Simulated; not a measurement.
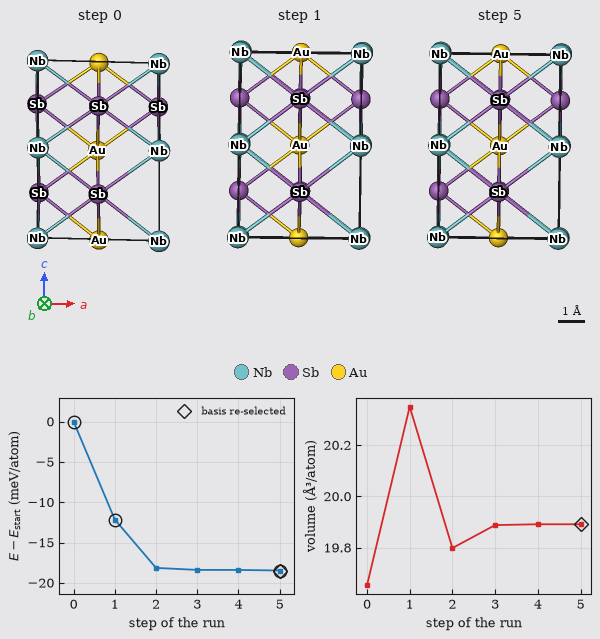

Frames of a relaxation of crystalline NbSb$_{2}$Au (built on the TiAl2Zn-123 type type), marked on the history of the run. The picture is a ball-and-stick view of the cell of the calculation, seen along the b axis.

Case: shaken.

Method: DFT, PBEsol, plane waves, PAW.

Input
```yaml
crystal:
  lattice:
    - [4.746530026, -0.0304671851, -0.0592985738]
    - [-0.0304671851, 4.7744480047, -0.0449882777]
    - [-0.0897410197, -0.0680841655, 6.9398248108]
  atoms:
    - { symbol: Nb, position: [-0.0021101336, 5.42741e-05, -0.0035554302] }
    - { symbol: Sb, position: [0.0087533125, 0.4939516644, 0.2534487149] }
    - { symbol: Sb, position: [0.4971815934, 0.0071095587, 0.2538046367] }
    - { symbol: Au, position: [0.5030581479, 0.5057886739, -0.0043574448] }
    - { symbol: Nb, position: [0.0014064943, -0.0039130043, 0.5066480914] }
    - { symbol: Sb, position: [-0.0070583358, 0.5038013943, 0.753736287] }
    - { symbol: Sb, position: [0.5001360447, -0.0007115086, 0.7502188904] }
    - { symbol: Au, position: [0.4903754047, 0.5069556937, 0.5000224784] }
kpoints:
  mp_grid: { grid: [4, 4, 4] }
hamiltonian:
  xc: pbesol
scf:
  occupations: { method: fermi_dirac, width: 0.05 }
relax:
  f_tol: 0.01
  cell: {}
  max_steps: 120
```

Command:
```bash
dft run input.yaml --threads 2 --pin off --max-ram 2211MiB --backend cpu --events-out ev --progress --plain --runs-dir out
```

### What happens along the run?

The atom that moves furthest relative to the cell is Sb2 (0.061 Å roughly along [−3 3 −1]). Largest moves by element: Sb 0.061 Å, Au 0.049 Å, Nb 0.048 Å. The drawn cell changes as follows: a 4.747 → 4.706 Å (−0.9 %), b 4.775 → 4.706 Å (−1.4 %), c 6.941 → 7.186 Å (+3.5 %), α 91.1° → 90.0°, β 91.5° → 90.0°, γ 90.7° → 90.0°; the volume changes by +1.2 %. Some distances before and after: Sb2–Au8 2.820 → 2.960 Å, Nb5–Sb7 2.874 → 2.960 Å, Nb1–Sb6 2.880 → 2.960 Å, Sb2–Au8 (another image) 3.033 → 2.960 Å. The space group (tolerance 0.01 Å) goes from P1 (No. 1) to P4/mmm (No. 123). The energy falls by 18.5 meV per atom in 4 accepted moves (5 points after the start). The largest force component goes from 0.28 to 0.00023 eV/Å. The pressure goes from 2.16 to 0.00 GPa. The SCF was repeated once at an unchanged geometry on a basis and grid sized afresh for the cell, which shifted the energy by 0.1 meV per atom at most. From step 0 to 1: Sb2 moves most (0.08 Å), volume +3.5 %, energy −12.2 meV per atom. From step 1 to 5: Sb6 moves most (0.04 Å), volume −2.3 %, energy −6.3 meV per atom.

The PBEsol relaxation behind this (8 atoms in its input) needed 2.7 min of wall time on 2 threads of Intel Xeon at 2.5 GHz (Skylake/Cascade Lake), with a peak memory of 0.67 GiB. The host was shared, so the time is rough. The program was a development build.
